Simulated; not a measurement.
# Au on the Ga site in GaN: how the atoms around it move

Au on the Ga site in GaN, a crystal with space group F4̄3m: neutral, in a supercell of 54 atoms whose total spin moment was set to 2 μB. The atoms were relaxed with r²SCAN.

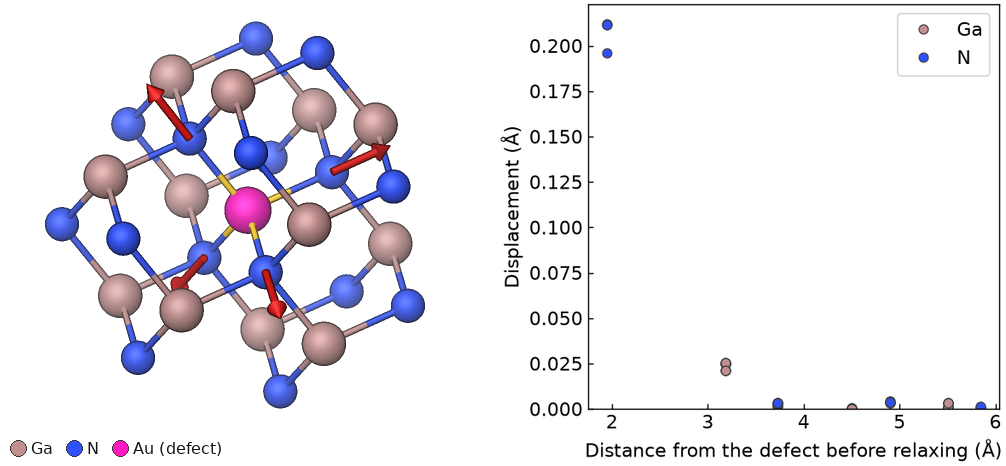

Left: the surroundings of the defect before relaxing, with arrows 7 times as long as the displacements. Right: how far each other atom moves.

The nearest neighbours of the Au atom are four N. Their distance from it grows from 1.95 to 2.16 Å on average. The largest displacement of another atom is 0.21 Å; beyond 4.8 Å, half the shortest distance between a defect and its periodic image, no atom moves by more than 0.01 Å.

Cost of the run (relaxation of atoms, r2SCAN, spin-polarised, Ga26AuN27, 54 atoms, k-mesh 2×2×2, cutoff 500 eV): 15 min of wall time on 8 threads of Arm Neoverse N1, shared host.
